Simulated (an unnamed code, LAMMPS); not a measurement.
# Ionic liquid BMIM+ FSI- at 450 K (204 atoms): a short ab initio trajectory, part 2 of 3

Aim: follow ionic liquid BMIM+ FSI- at 450 K (204 atoms) for a short time with forces from DFT, then look at structure and electrons in the last frame.

unnamed code; Kohn-Sham DFT, PBE+D3(BJ), PAW (set soft_2), plane waves.

The cell: 48 C, 18 N, 90 H, 12 S, 24 O and 12 F. The network of contacts between molecules at the start is that of the classical potential that made the cell. The density was typed from a rule of thumb and may lie off the real one at this temperature. Sampling is at Γ alone, for a cell whose shortest periodic width is 13 Å.

So far. Step 3 (Single point at the start): Neighbours are counted within 1.34 Å (H-C), 1.85 Å (C-C), 1.79 Å (C-N), 1.93 Å (O-S), 2.08 Å (N-S), 1.98 Å (F-S).

## (4) Dynamics at 450 K

A Langevin thermostat couples each atom to a heat bath, at the price of damped dynamics. The time step is 0.5 fs, short enough for the stretching of bonds to hydrogen.

File input.yaml:

```yaml
crystal:
  lattice:
    - [13.29799, 0.0, 0.0]
    - [0.0, 13.29799, 0.0]
    - [0.0, 0.0, 13.29799]
  atoms:
    [... the 204 atom lines of step 3 ...]
kpoints:
  mp_grid: { grid: [1, 1, 1] }
hamiltonian:
  xc: pbe
  dispersion: d3bj
scf:
  occupations: { method: gaussian, width: 0.025 }
output:
  forces: true
md:
  timestep: 0.5
  n_steps: 110
  ensemble: nvt_langevin
  temperature: 450
  initial_velocities: maxwell_boltzmann
  seed: 3500
```

Command:

```sh
$ dft run input.yaml --threads 4 --pin off --max-ram 8192MiB --backend cpu --events-out ev --progress --plain --runs-dir out
```

Numbers of over 12 decimals in the logs are rounded to 6 here.

Output:

```text
Warning: md: disabling space-group detection — thermal motion breaks the input geometry's symmetry, so no spatial operation reduces the k-mesh or symmetrises the density; time reversal is kept, so that k and −k are solved as one point where they differ and the mesh holds both, and exact exchange and, on two spinor components, a DFT+U term hold to it where the run has them: [...]
[...]
Crystal: 204 atoms, lattice volume = 2351.571 Å³
Basis set: ecut = 420 eV, 45961 PW (Γ), exchange–correlation on 180×180×180 points (8 copies of the dense FFT grid, shifted against one another)
Bands: 540, of which v1, the nominal top of the filled ones, is band 336 counted from 1 (335 counted from 0)
Symmetry: 1 space group operations
k-points: 1
[...]
SCF iter   1: F=—  HF=-54515.874881 eV  |F-HF|=—  |Δ(HF+E_count)|=         —  Δρ=6.20e-3  dr2=2.08e0  ethr=1.77e-3  ⟨swp⟩=6.0  Hψ=2627  notcnv=0  defer=62
[...]
SCF iter  11: F=-54515.100382 eV  HF=-54515.100382 eV  |F-HF|=9.20e-9  |Δ(HF+E_count)|=   1.38e-8  Δρ=1.68e-6  dr2=7.27e-8  ethr=1.49e-11  ⟨swp⟩=2.0  Hψ=1542  notcnv=0
SCF 1 converged in 11 iterations: F = -54515.100382 eV  dr2 = 7.27e-8
[...]
md step     0: t =     0.00 fs  T =   447.8 K  F+E_penalty+E_count = -54515.10038195 eV  E_kin = 11.807901 eV  (11 SCF iters)
[... from here on, the SCF cycles and remarks between the steps are left out ...]
md step     1: t =     0.50 fs  T =   444.0 K  F+E_penalty+E_count = -54514.88371694 eV  E_kin = 11.708311 eV  (9 SCF iters)
md step     2: t =     1.00 fs  T =   441.4 K  F+E_penalty+E_count = -54514.86299745 eV  E_kin = 11.638438 eV  (9 SCF iters)
md step     3: t =     1.50 fs  T =   446.7 K  F+E_penalty+E_count = -54515.02330963 eV  E_kin = 11.778991 eV  (9 SCF iters)
md step     4: t =     2.00 fs  T =   454.2 K  F+E_penalty+E_count = -54515.28927172 eV  E_kin = 11.977783 eV  (9 SCF iters)
md step     5: t =     2.50 fs  T =   461.9 K  F+E_penalty+E_count = -54515.55799121 eV  E_kin = 12.178682 eV  (6 SCF iters)
md step     6: t =     3.00 fs  T =   466.5 K  F+E_penalty+E_count = -54515.76183779 eV  E_kin = 12.301773 eV  (6 SCF iters)
md step     7: t =     3.50 fs  T =   468.7 K  F+E_penalty+E_count = -54515.90318750 eV  E_kin = 12.360152 eV  (6 SCF iters)
md step     8: t =     4.00 fs  T =   472.8 K  F+E_penalty+E_count = -54516.00605563 eV  E_kin = 12.467087 eV  (6 SCF iters)
md step     9: t =     4.50 fs  T =   476.2 K  F+E_penalty+E_count = -54516.10660663 eV  E_kin = 12.556647 eV  (6 SCF iters)
md step    10: t =     5.00 fs  T =   483.6 K  F+E_penalty+E_count = -54516.22853832 eV  E_kin = 12.752380 eV  (9 SCF iters)
md step    11: t =     5.50 fs  T =   492.7 K  F+E_penalty+E_count = -54516.37796198 eV  E_kin = 12.992547 eV  (6 SCF iters)
md step    12: t =     6.00 fs  T =   502.8 K  F+E_penalty+E_count = -54516.57000671 eV  E_kin = 13.258459 eV  (6 SCF iters)
md step    13: t =     6.50 fs  T =   508.4 K  F+E_penalty+E_count = -54516.81943433 eV  E_kin = 13.404919 eV  (6 SCF iters)
md step    14: t =     7.00 fs  T =   524.4 K  F+E_penalty+E_count = -54517.16705306 eV  E_kin = 13.828558 eV  (6 SCF iters)
md step    15: t =     7.50 fs  T =   543.3 K  F+E_penalty+E_count = -54517.61169043 eV  E_kin = 14.327359 eV  (6 SCF iters)
md step    16: t =     8.00 fs  T =   555.3 K  F+E_penalty+E_count = -54518.07795220 eV  E_kin = 14.643647 eV  (6 SCF iters)
md step    17: t =     8.50 fs  T =   566.0 K  F+E_penalty+E_count = -54518.46366410 eV  E_kin = 14.923799 eV  (6 SCF iters)
md step    18: t =     9.00 fs  T =   575.1 K  F+E_penalty+E_count = -54518.67462057 eV  E_kin = 15.165819 eV  (6 SCF iters, 3 dispersion substeps)
md step    19: t =     9.50 fs  T =   573.4 K  F+E_penalty+E_count = -54518.70626253 eV  E_kin = 15.118726 eV  (6 SCF iters, 3 dispersion substeps)
md step    20: t =    10.00 fs  T =   565.3 K  F+E_penalty+E_count = -54518.59804503 eV  E_kin = 14.907011 eV  (9 SCF iters, 3 dispersion substeps)
md step    21: t =    10.50 fs  T =   565.7 K  F+E_penalty+E_count = -54518.38821938 eV  E_kin = 14.917432 eV  (6 SCF iters, 3 dispersion substeps)
md step    22: t =    11.00 fs  T =   549.7 K  F+E_penalty+E_count = -54518.12396074 eV  E_kin = 14.494587 eV  (6 SCF iters, 3 dispersion substeps)
md step    23: t =    11.50 fs  T =   538.8 K  F+E_penalty+E_count = -54517.88994097 eV  E_kin = 14.206966 eV  (6 SCF iters, 3 dispersion substeps)
md step    24: t =    12.00 fs  T =   534.9 K  F+E_penalty+E_count = -54517.74894467 eV  E_kin = 14.104430 eV  (6 SCF iters, 3 dispersion substeps)
md step    25: t =    12.50 fs  T =   527.8 K  F+E_penalty+E_count = -54517.70233344 eV  E_kin = 13.917525 eV  (6 SCF iters, 3 dispersion substeps)
md step    26: t =    13.00 fs  T =   530.8 K  F+E_penalty+E_count = -54517.71880968 eV  E_kin = 13.996635 eV  (6 SCF iters, 3 dispersion substeps)
md step    27: t =    13.50 fs  T =   530.9 K  F+E_penalty+E_count = -54517.75117119 eV  E_kin = 13.999240 eV  (6 SCF iters, 3 dispersion substeps)
md step    28: t =    14.00 fs  T =   528.1 K  F+E_penalty+E_count = -54517.76899255 eV  E_kin = 13.924237 eV  (6 SCF iters, 3 dispersion substeps)
md step    29: t =    14.50 fs  T =   526.9 K  F+E_penalty+E_count = -54517.72830852 eV  E_kin = 13.893965 eV  (6 SCF iters, 3 dispersion substeps)
md step    30: t =    15.00 fs  T =   520.3 K  F+E_penalty+E_count = -54517.58958807 eV  E_kin = 13.720439 eV  (9 SCF iters, 3 dispersion substeps)
md step    31: t =    15.50 fs  T =   510.6 K  F+E_penalty+E_count = -54517.32906555 eV  E_kin = 13.463058 eV  (6 SCF iters, 3 dispersion substeps)
md step    32: t =    16.00 fs  T =   500.2 K  F+E_penalty+E_count = -54516.96444731 eV  E_kin = 13.189415 eV  (6 SCF iters, 3 dispersion substeps)
md step    33: t =    16.50 fs  T =   487.8 K  F+E_penalty+E_count = -54516.56804821 eV  E_kin = 12.863386 eV  (6 SCF iters)
md step    34: t =    17.00 fs  T =   470.1 K  F+E_penalty+E_count = -54516.24027121 eV  E_kin = 12.395756 eV  (6 SCF iters)
md step    35: t =    17.50 fs  T =   458.5 K  F+E_penalty+E_count = -54516.08064743 eV  E_kin = 12.090200 eV  (6 SCF iters)
md step    36: t =    18.00 fs  T =   462.2 K  F+E_penalty+E_count = -54516.14468211 eV  E_kin = 12.188163 eV  (6 SCF iters)
md step    37: t =    18.50 fs  T =   463.8 K  F+E_penalty+E_count = -54516.41964913 eV  E_kin = 12.231091 eV  (6 SCF iters)
md step    38: t =    19.00 fs  T =   481.8 K  F+E_penalty+E_count = -54516.83609895 eV  E_kin = 12.704331 eV  (6 SCF iters)
[...]
md step   103: t =    51.50 fs  T =   470.2 K  F+E_penalty+E_count = -54517.37894865 eV  E_kin = 12.400006 eV  (6 SCF iters)
md step   104: t =    52.00 fs  T =   472.5 K  F+E_penalty+E_count = -54517.45540873 eV  E_kin = 12.459740 eV  (6 SCF iters)
md step   105: t =    52.50 fs  T =   480.5 K  F+E_penalty+E_count = -54517.64550042 eV  E_kin = 12.671325 eV  (6 SCF iters)
md step   106: t =    53.00 fs  T =   490.5 K  F+E_penalty+E_count = -54517.89065406 eV  E_kin = 12.934916 eV  (6 SCF iters)
md step   107: t =    53.50 fs  T =   491.7 K  F+E_penalty+E_count = -54518.13642024 eV  E_kin = 12.964932 eV  (6 SCF iters)
md step   108: t =    54.00 fs  T =   490.3 K  F+E_penalty+E_count = -54518.34625459 eV  E_kin = 12.928791 eV  (6 SCF iters)
md step   109: t =    54.50 fs  T =   493.0 K  F+E_penalty+E_count = -54518.49603630 eV  E_kin = 12.999444 eV  (6 SCF iters)
md step   110: t =    55.00 fs  T =   487.7 K  F+E_penalty+E_count = -54518.58173707 eV  E_kin = 12.859357 eV  (9 SCF iters)
SCF converged after 9 iterations
Free energy (F): -54518.581737 eV
[...]
Internal energy: -54518.581737 eV  (E = F + TS)
E sigma→0 (E₀):  -54518.581737 eV
Fermi energy:    1.670717 eV
[...]
--- Forces (eV/Å), atoms counted from 1 ---
  atom   1  C     -1.28537832    -1.31580318    -1.01553461
  atom   2  C     -1.47923760    -0.27608457     0.26664973
  atom   3  C      0.55554945     0.73774766    -1.72373159
  atom   4  C      0.55321313     0.70872164     2.25050856
  atom   5  N     -0.46109094    -0.94790810    -0.72264904
  atom   6  C     -2.41011912     2.92021637    -0.71866439
  atom   7  C      0.71876186    -0.40826355     0.42590227
  atom   8  N      2.05090214    -0.55761996    -0.33534700
  atom   9  C      0.43129355     1.00972220    -0.01161761
  atom  10  C      0.36093641     1.05623326     0.12269470
  atom  11  H      0.21840734     0.24889120    -0.21286764
  atom  12  H      0.28836310     0.89313318     1.16006072
  atom  13  H      0.73633332     0.13814308    -0.26604648
  atom  14  H      0.63579790    -0.00713098     0.18854369
[...]
atom 203  O     -0.02132779     1.43899007     0.44311050
  atom 204  F      0.92053398    -0.24931048     0.16316027
  max |Σ_I F_I| component: 1.31e-4 eV/Å
--- MD trajectory: 110 steps, t = 0.0 → 55.0 fs ---
  final state: T = 487.7 K   F+E_penalty+E_count = -54518.58173707 eV   E_kin = 12.859357 eV
```

The job ended after 31 min (4 threads of Arm Neoverse V2, shared host; peak memory 3.7 GiB).

The program notes that it switched symmetry off.

The trajectory, sampled:

```csv
time (fs),T (K),potential (meV/atom)
0.0,448,0.0
3.5,469,-3.9
7.5,543,-12.3
11.0,550,-14.8
14.5,527,-12.9
18.5,464,-6.5
22.0,501,-11.1
25.5,537,-16.7
29.5,475,-10.5
33.0,493,-13.4
36.5,523,-18.1
40.5,487,-16.0
44.0,497,-17.9
47.5,498,-16.5
51.5,470,-11.2
55.0,488,-17.1
```

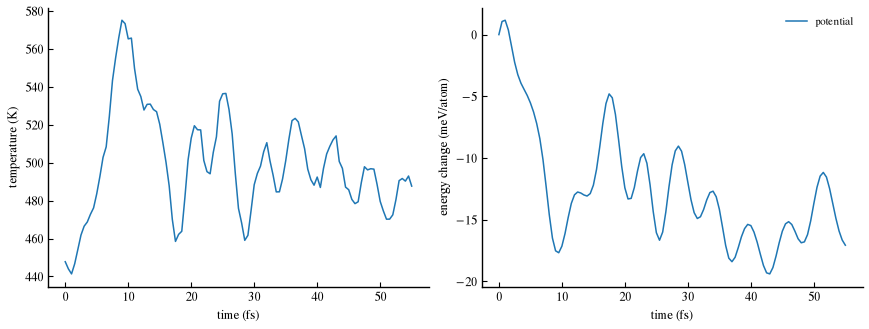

Temperature and energies against time.

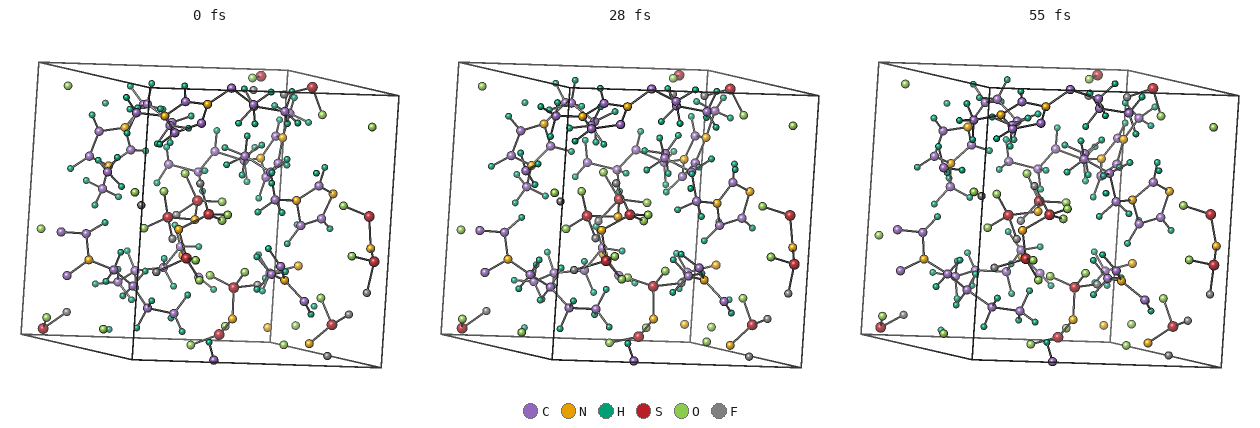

3 frames of the run. Bonds to atoms that aren't drawn are left out.

Mean square displacement from the first frame to the last: C 0.095 Å², N 0.065 Å², H 0.37 Å², S 0.021 Å², O 0.050 Å², F 0.11 Å².

Mean square displacement against time lag:

| time lag (fs) | C (Å²) | F (Å²) | H (Å²) | N (Å²) | O (Å²) | S (Å²) |
| --- | --- | --- | --- | --- | --- | --- |
| 0.5 | 2.5e-5 | 2.1e-5 | 3.0e-4 | 2.7e-5 | 2.0e-5 | 9.4e-6 |
| 2.5 | 6.2e-4 | 5.4e-4 | 0.00693 | 6.7e-4 | 4.9e-4 | 2.3e-4 |
| 5.0 | 0.00232 | 0.00214 | 0.0232 | 0.00261 | 0.00189 | 8.9e-4 |
| 8.0 | 0.00539 | 0.00542 | 0.0453 | 0.00621 | 0.00457 | 0.00211 |
| 10.5 | 0.00849 | 0.00921 | 0.0639 | 0.00985 | 0.00743 | 0.00333 |
| 12.5 | 0.0112 | 0.0129 | 0.0795 | 0.0129 | 0.0100 | 0.00433 |
| 15.0 | 0.0146 | 0.0181 | 0.0977 | 0.0168 | 0.0134 | 0.00552 |
| 17.0 | 0.0172 | 0.0228 | 0.108 | 0.0199 | 0.0162 | 0.00636 |
| 19.5 | 0.0204 | 0.0290 | 0.117 | 0.0236 | 0.0197 | 0.00728 |
| 23.0 | 0.0249 | 0.0382 | 0.132 | 0.0288 | 0.0242 | 0.00839 |
| 25.0 | 0.0276 | 0.0436 | 0.145 | 0.0317 | 0.0266 | 0.00897 |
| 27.5 | 0.0313 | 0.0503 | 0.164 | 0.0353 | 0.0295 | 0.00965 |

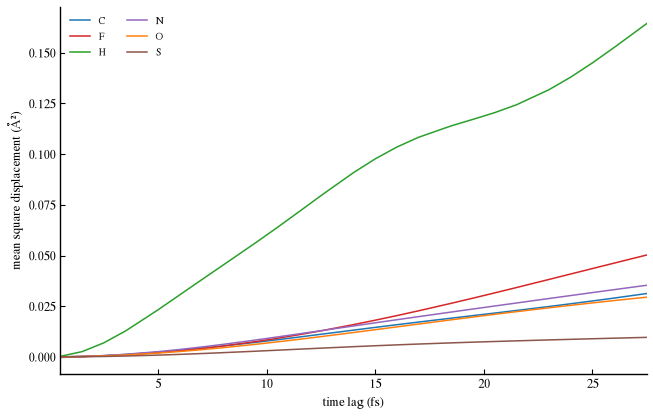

Mean square displacement against time lag.

The drift taken off is the plain mean over atoms, not the centre of mass, so with hydrogen in the cell the heavy atoms' values at short lags are too large.

Over the second half of 55 fs the temperature averages 492 K with swings of 15 K r.m.s. From first frame to last H has the largest mean square displacement, 0.37 Å² at the end; the farthest move is 1.47 Å. The run spans 0.06 ps, too short for its means to be equilibrium values.

## (5) Distances and neighbours late in the run

The g(r) is a mean over the second half; what follows it is taken at the last frame.

Bonds before and after, by the cutoffs listed below:

```
pair  bonds before  bonds after  mean before (Å)  mean after (Å)  spread before (Å)  spread after (Å)
 H-C            90           90            1.087           1.097              0.037             0.032
 C-C            24           24            1.485           1.501              0.067             0.088
 C-N            36           36            1.396           1.391              0.056             0.062
 O-S            24           24            1.454           1.454              0.024             0.026
 N-S            12           12            1.568           1.606              0.044             0.042
 F-S            12           12            1.594           1.596              0.042             0.050
```

Density 1.35 g/cm³, 11.53 Å³ an atom.

Mean of 15 frames. g(r), total and by pair (bins of 0.2 Å):

| r (Å) | total | H-H | H-C | H-O | H-N | H-F | H-S |
| --- | --- | --- | --- | --- | --- | --- | --- |
| 1.00 | 1.80 | 0.00 | 8.68 | 0.00 | 0.00 | 0.00 | 0.00 |
| 1.20 | 1.56 | 0.00 | 7.42 | 0.00 | 0.00 | 0.00 | 0.00 |
| 1.40 | 1.46 | 0.00 | 0.00 | 0.00 | 0.00 | 0.00 | 0.00 |
| 1.60 | 0.86 | 0.68 | 0.00 | 0.00 | 0.00 | 0.00 | 0.00 |
| 1.80 | 0.66 | 3.15 | 0.00 | 0.02 | 0.00 | 0.03 | 0.00 |
| 2.00 | 0.47 | 0.34 | 0.76 | 0.21 | 2.68 | 0.23 | 0.00 |
| 2.20 | 1.46 | 0.59 | 3.08 | 0.54 | 4.25 | 0.68 | 0.00 |
| 2.40 | 0.91 | 1.51 | 0.43 | 0.90 | 0.03 | 0.85 | 0.00 |
| 2.60 | 1.14 | 1.77 | 0.74 | 1.14 | 0.31 | 0.82 | 0.05 |
| 2.80 | 0.80 | 1.22 | 1.47 | 0.88 | 0.44 | 0.66 | 0.15 |
| 3.00 | 0.85 | 1.29 | 1.08 | 0.98 | 0.51 | 0.44 | 0.49 |
| 3.20 | 0.99 | 1.15 | 1.36 | 1.06 | 0.95 | 0.66 | 1.12 |
| 3.40 | 0.85 | 0.92 | 1.17 | 0.85 | 0.88 | 0.73 | 0.94 |
| 3.60 | 0.88 | 0.88 | 0.83 | 0.85 | 0.54 | 0.88 | 1.38 |
| 3.80 | 0.89 | 1.00 | 0.80 | 0.73 | 0.89 | 0.86 | 1.23 |
| 4.00 | 0.92 | 0.88 | 0.94 | 1.06 | 0.99 | 0.81 | 1.25 |
| 4.20 | 1.01 | 0.90 | 0.94 | 1.17 | 1.12 | 1.05 | 1.04 |
| 4.40 | 0.93 | 0.77 | 0.81 | 0.97 | 1.11 | 1.06 | 0.83 |
| 4.60 | 1.03 | 0.89 | 0.97 | 1.02 | 1.11 | 1.10 | 0.90 |
| 4.80 | 1.03 | 1.09 | 1.07 | 1.01 | 0.98 | 1.34 | 0.98 |
| 5.00 | 1.06 | 1.04 | 1.00 | 1.21 | 1.04 | 1.05 | 1.19 |
| 5.20 | 1.00 | 1.01 | 0.90 | 0.94 | 1.15 | 0.85 | 1.31 |
| 5.40 | 1.04 | 0.95 | 1.02 | 1.05 | 1.10 | 1.02 | 1.07 |
| 5.60 | 1.09 | 0.93 | 1.07 | 1.12 | 0.89 | 1.21 | 1.29 |
| 5.80 | 1.06 | 1.00 | 0.95 | 1.13 | 1.02 | 1.06 | 1.34 |
| 6.00 | 1.02 | 1.06 | 0.92 | 1.05 | 1.02 | 1.00 | 1.15 |
| 6.20 | 1.01 | 0.91 | 0.89 | 1.25 | 0.99 | 1.05 | 1.14 |
| 6.40 | 1.02 | 0.97 | 0.99 | 1.12 | 0.98 | 0.89 | 1.00 |

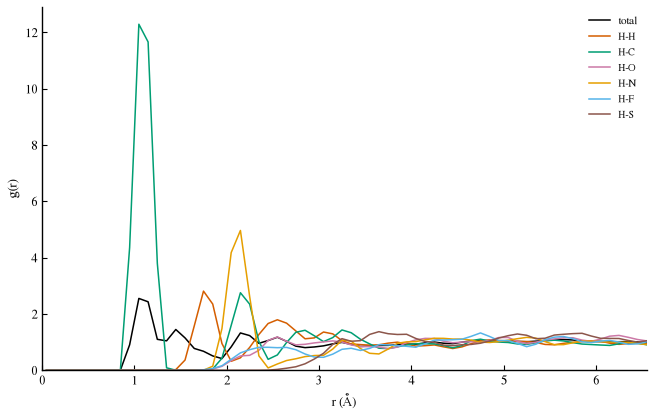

Pair distribution functions, lightly smoothed.

Bonds by pair of elements; cutoffs follow the first minimum of g(r), held within bounds set by covalent radii, and pairs that aren't listed don't count as bonded:

```
pair A-B  cutoff (Å)  bonds  mean length (Å)  spread (Å)  shortest (Å)  B about A  A about B
     H-C        1.34     90             1.10       0.032          1.04          1       1.88
     C-C        1.85     24             1.50       0.088          1.32          1          1
     C-N        1.79     36             1.39       0.062          1.26       0.75          2
     O-S        1.93     24             1.45       0.026          1.42          1          2
     N-S        2.08     12             1.61       0.042          1.54      0.667          1
     F-S        1.98     12             1.60        0.05          1.54          1          1
```

How many atoms have how many bonded neighbours:

```csv
element,mean,1,2,3,4
C,3.62,0,0,18,30
F,1,12,0,0,0
H,1,90,0,0,0
N,2.67,0,6,12,0
O,1,24,0,0,0
S,4,0,0,0,12
```

Bond angles, per cent of each kind in bins of 5°:

```
angle (°)  C-C-H  H-C-H  H-C-N  C-N-C  F-S-O
    90–95    0.0    3.7    0.0    0.0    0.0
   95–100    2.2    5.6    0.0    0.0   16.7
  100–105   12.2   27.8   11.1    5.6   29.2
  105–110   28.9   33.3   25.9   16.7   45.8
  110–115   31.1   24.1   16.7   11.1    4.2
  115–120    8.9    5.6   14.8    5.6    4.2
  120–125    3.3    0.0   13.0   25.0    0.0
  125–130    6.7    0.0   16.7   30.6    0.0
  130–135    2.2    0.0    1.8    5.6    0.0
  135–140    3.3    0.0    0.0    0.0    0.0
  140–145    1.1    0.0    0.0    0.0    0.0
```

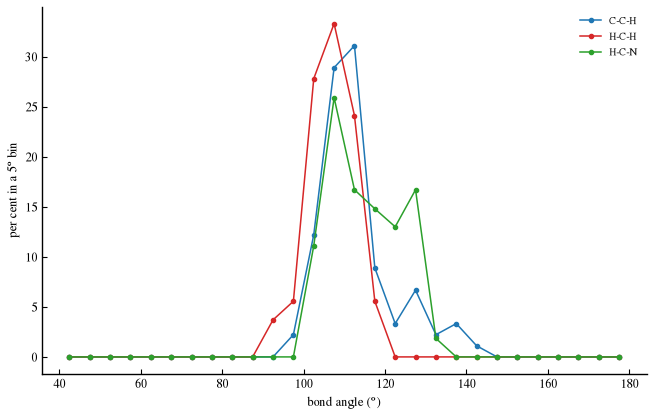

Distributions of the most common bond angles.

Bond angles (no mean is given where the spread exceeds 20°):

| angle | count | mean (°) | spread (°) |
| --- | --- | --- | --- |
| C-C-H | 90 | 113 | 9.1 |
| H-C-H | 54 | 107 | 5.5 |
| H-C-N | 54 | 115 | 8.5 |
| C-N-C | 36 | 120 | 8.8 |
| F-S-O | 24 | 104 | 4.4 |

Bond length by coordination (bonds to H left out):

```
element  coordination  atoms  mean bond length (Å)
      C             3     18                  1.36
      C             4     30                  1.52
      N             2      6                  1.61
      N             3     12                  1.39
```

Rings of the network by King's shortest-path rule, up to 12 atoms, one path for each pair of neighbours; H, halogens, alkali and alkaline-earth atoms are left out, and the last column divides by all other atoms, bonded or not:

| ring size (atoms) | rings | per network atom |
| --- | --- | --- |
| 5 | 6 | 0.059 |

Counting bonds as in the table, 62 % of C atoms have 4, all F atoms have 1, all H atoms have 1 and 67 % of N atoms have 3 bonded neighbours. The C-C-H angle averages 113° with a spread of 9°. All rings counted have 5 atoms.

(Part 2 of 3 ends here.)

[Logs are printed without paths, hosts, clocks, repeated set-up lines and the standing remarks that a program may print on its own settings, such as how far it seeks lower states.]

[Hosts, paths, dates, database ids (printed as entryN), source tags and the programs' standing remarks are cut or masked in the printed files.]
